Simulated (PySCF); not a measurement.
| atom | x (Å) | y (Å) | z (Å) |
| --- | --- | --- | --- |
| C | -2.8143 | -0.8951 | -0.4958 |
| C | -1.8171 | -0.0341 | -0.5508 |
| C | -0.7207 | 0.0375 | 0.4822 |
| F | -0.9482 | -0.8758 | 1.4821 |
| C | 0.6603 | -0.2480 | -0.1347 |
| O | 1.6391 | 0.1025 | 0.8063 |
| C | 2.9487 | -0.1371 | 0.3524 |
| C | -0.6822 | 1.4577 | 1.0430 |
| O | -0.5180 | 2.4289 | 0.3794 |
| Cl | -0.9268 | 1.5484 | 2.7545 |
| H | -3.5808 | -0.9136 | -1.2500 |
| H | -2.8970 | -1.6123 | 0.3032 |
| H | -1.7220 | 0.7006 | -1.3362 |
| H | 0.7173 | -1.3175 | -0.3883 |
| H | 0.7704 | 0.3451 | -1.0547 |
| H | 3.1614 | 0.4362 | -0.5576 |
| H | 3.6120 | 0.1853 | 1.1511 |
| H | 3.1091 | -1.2023 | 0.1487 |

Geometry: GFN2-xTB.

The calculation used PySCF 2.14.0, PBE0/pcSseg-1, SCF density, gas phase, non-relativistic.

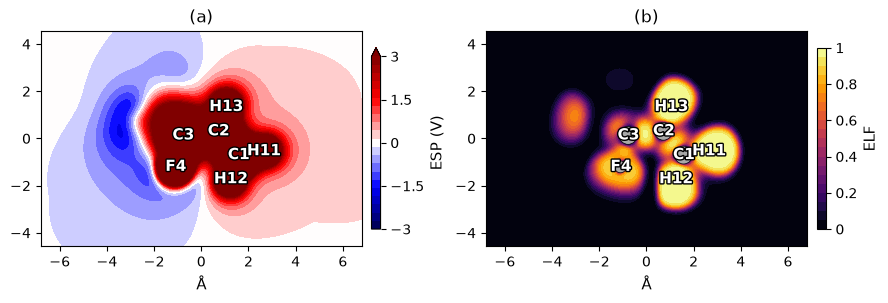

C6H8ClFO2. (a) molecular electrostatic potential; (b) ELF on the plane of atoms C2, C1 and H12. Grey discs cover the atomic cores in the ELF map.

What does the map show?

Answer. The plane passes through C, F and H nuclei. C–C (1.32 Å): the ELF peaks at about 0.90 between the atoms (a multiple bond). C–F (1.37 Å): the ELF peaks at about 0.85 between the atoms; a polar covalent bond. C–H (1.08 Å): the ELF climbs to about 1 towards the hydrogen, as it does in any bond to H: a covalent bond by its length. C–C (1.51 Å): the ELF peaks at about 0.95 between the atoms; a shared electron pair. The ELF also peaks beside F4, away from the bonds: lone-pair regions. Outside the dense part of the molecule the potential is most negative (−1.6 V) near O6, which lies off the plane.

The PBE0/pcSseg-1 NMR shielding run behind this (18 atoms in its input) took 3.4 min of wall time on one thread (processor not recorded).
